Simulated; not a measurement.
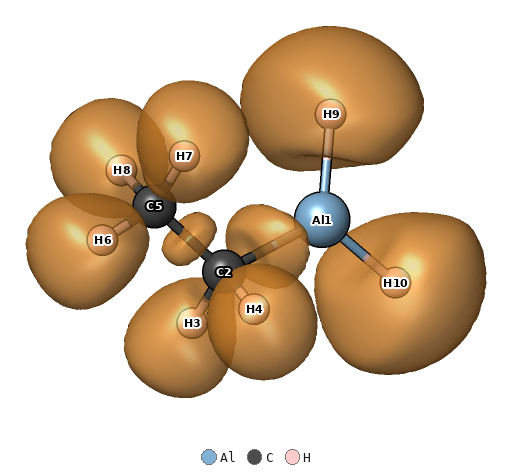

Figure 1: C$_{2}$H$_{7}$Al. Isosurface of the ELF at 0.8 (orange), seen at a tilt. Only the valence region is drawn (cores and ρ < 0.01 e/Å³ removed).

All numbers below come from an electronic-structure code, RKS PBE0-D4/6-31G*.

Input

```
crystal:
  periodic: [false, false, false]
  atoms:
    - { symbol: Al, position_ang: [0.345341, 0.013047, 0.040477] }
    - { symbol: C, position_ang: [1.061981, -0.040556, 1.851178] }
    - { symbol: H, position_ang: [0.473818, -0.375698, 2.71802] }
    - { symbol: H, position_ang: [1.898219, -0.751406, 1.750181] }
    - { symbol: C, position_ang: [1.624368, 1.360263, 2.149428] }
    - { symbol: H, position_ang: [2.293927, 1.356644, 3.01936] }
    - { symbol: H, position_ang: [2.205488, 1.764131, 1.308621] }
    - { symbol: H, position_ang: [0.821839, 2.076183, 2.369349] }
    - { symbol: H, position_ang: [1.831338, 0.203507, -0.377763] }
    - { symbol: H, position_ang: [-1.051119, -0.016115, -0.72085] }
basis:
  gaussian: { orbitals: "6-31G*" }
hamiltonian:
  xc: pbe0
  dispersion: d4
relax:
  f_tol: 0.03
  max_steps: 50
output:
  orbitals: {}
```

Run with:

```sh
dft run input.yaml --threads 1 --pin off --max-ram 2048MiB --backend cpu --events-out ev --progress --plain --runs-dir out
```

The fields are those of the run's last geometry, not of the input's.

### Identify the bonds, lone pairs and shells in this picture.

The ELF exceeds this value in one region between bonded Al–C atoms (shared pairs), one region between bonded C–C atoms (shared pairs) and seven regions around hydrogen nuclei.

Values along some short contacts:
C–C (1.53 Å): the ELF peaks at about 0.95 between the atoms, as expected for localised, covalent bonding. C–Al (1.97 Å): the ELF peaks at about 0.95 between the atoms, as expected for a polar covalent bond.

The PBE0-D4/6-31G* relaxation behind this (10 atoms in its input) needed 60 s of wall time on one thread of Arm Neoverse V1, with a peak memory of 0.12 GiB. The host was shared, and the program was a development build.
